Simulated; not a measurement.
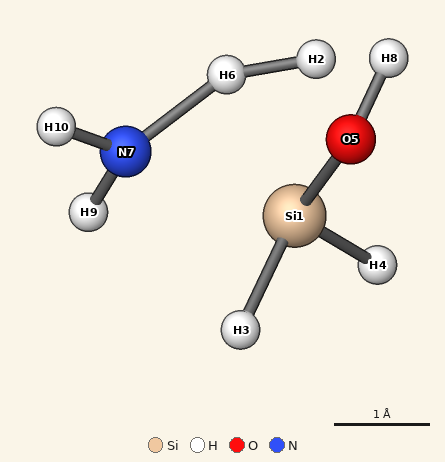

This is the input geometry for a saddle-point search of SiNH$_{7}$O (coarse preliminary run). The picture is a ball-and-stick view, seen at a tilt.

The reaction that was planned forms Si1–N7, H2–H6 and breaks Si1–H2, H6–N7 (atoms numbered from 1 in input order).

All numbers below come from RKS PBE0-D4/def2-SVP.

Input
```yaml
crystal:
  periodic: [false, false, false]
  atoms:
    - {symbol: Si, position_ang: [-0.460974, 0.559995, 0.334910]}
    - {symbol: H, position_ang: [0.535633, -0.879467, 1.015132]}
    - {symbol: H, position_ang: [-1.076802, 1.598558, -0.554483]}
    - {symbol: H, position_ang: [-1.582899, -0.062681, 1.101026]}
    - {symbol: O, position_ang: [0.714572, 1.498198, 1.044388]}
    - {symbol: H, position_ang: [0.483509, -1.163985, 0.075517]}
    - {symbol: N, position_ang: [0.069772, -0.842199, -1.165032]}
    - {symbol: H, position_ang: [1.288077, 1.021637, 1.655466]}
    - {symbol: H, position_ang: [-0.717343, -1.254318, -1.670123]}
    - {symbol: H, position_ang: [0.746354, -0.475739, -1.836800]}
basis:
  gaussian: {orbitals: def2-SVP}
hamiltonian: {xc: pbe0, dispersion: d4}
saddle:
  f_tol: 0.04
  max_steps: 70
  order_check: false
  mode_guess:
    - [-0.2803, 0.1052, -1.0694]
    - [0.4776, -1.0558, -0.5936]
    - [0.0000, 0.0000, 0.0000]
    - [0.0000, 0.0000, 0.0000]
    - [0.0000, 0.0000, 0.0000]
    - [0.3602, 0.0505, 1.8769]
    - [-0.5575, 0.9001, -0.2139]
    - [0.0000, 0.0000, 0.0000]
    - [0.0000, 0.0000, 0.0000]
    - [0.0000, 0.0000, 0.0000]
```

### What does the optimiser find from here?

The search converged after 15 steps with a largest force component of 0.003 eV/Å and a curvature of −8.75 eV/Å² along the mode that it followed. The atom that moves furthest after the best rigid fit is H10 (0.25 Å). By element the largest moves are H 0.25 Å, N 0.18 Å, O 0.14 Å, Si 0.06 Å. Some distances before and after: Si1–N7 2.121 → 1.890 Å, H2–H6 0.983 → 1.173 Å, H6–N7 1.347 → 1.199 Å, Si1–H2 1.878 → 1.939 Å. Bond angles that change, for instance: Si1–O5–H8 114.3° → 109.8°, H4–Si1–O5 123.2° → 126.3°, H3–Si1–H4 106.5° → 103.6°.

The structure at the end:

```xyz
10

Si   -0.4643    0.5119    0.3002
H     0.5535   -0.9310    1.1022
H    -1.1432    1.5293   -0.5776
H    -1.5867   -0.0851    1.0753
O     0.7437    1.4852    0.9040
H     0.4244   -1.2331   -0.0239
N     0.0347   -0.7262   -1.0380
H     1.3029    0.9770    1.5050
H    -0.6898   -1.1167   -1.6444
H     0.8247   -0.4114   -1.6028
```

The end point in the same view:

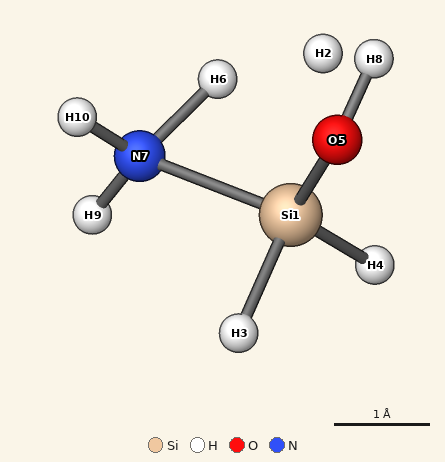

The run behind this (10 atoms in its input) took 57 s (wall time) on 2 threads (processor not recorded). The program was a development build.
